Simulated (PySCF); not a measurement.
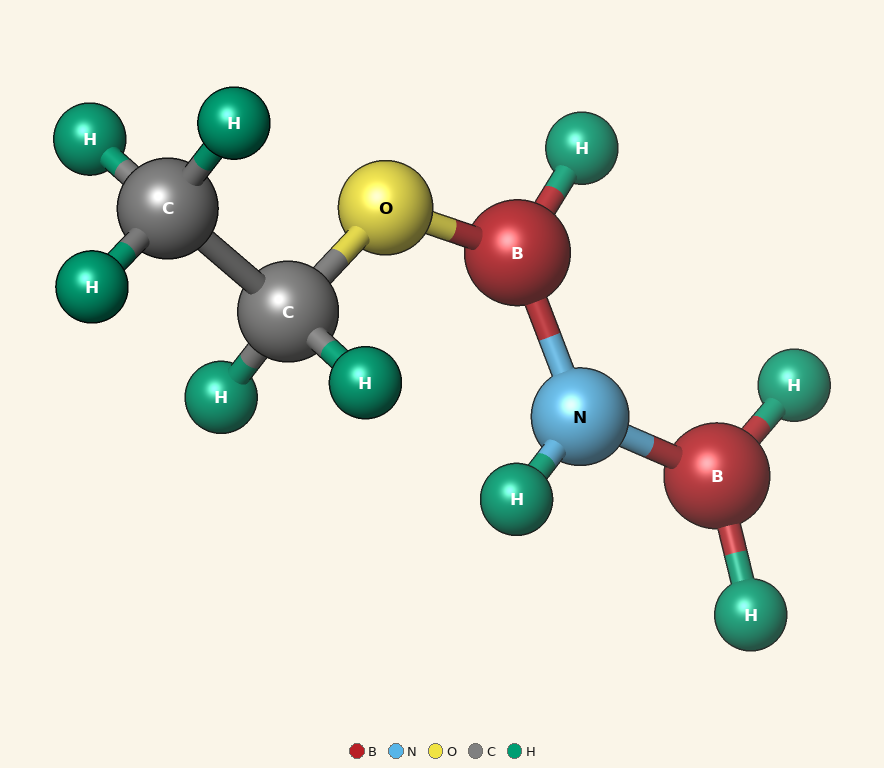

The geometry was computed by an optimisation with GFN2-xTB. No frequency run is at hand to confirm it as a minimum. Level of theory: B3LYP/pcJ-1, gas phase (PySCF 2.14.0).

What is the LUMO energy (Kohn–Sham orbital)?

−0.72 eV.

What is the HOMO energy (Kohn–Sham orbital)?

−8.40 eV.

Estimate the dipole moment.

2.91 D.

The geometry is semi-empirical. Around B such bond lengths and angles can be off by a tenth of an ångström or more and by several degrees, and values that hang on the shape move with them.

The B3LYP/pcJ-1 indirect spin-spin coupling run behind this (15 atoms in its input) took 89 s of wall time on one thread of Arm Neoverse N1, with a peak memory of 0.94 GiB. The host was shared with other jobs.
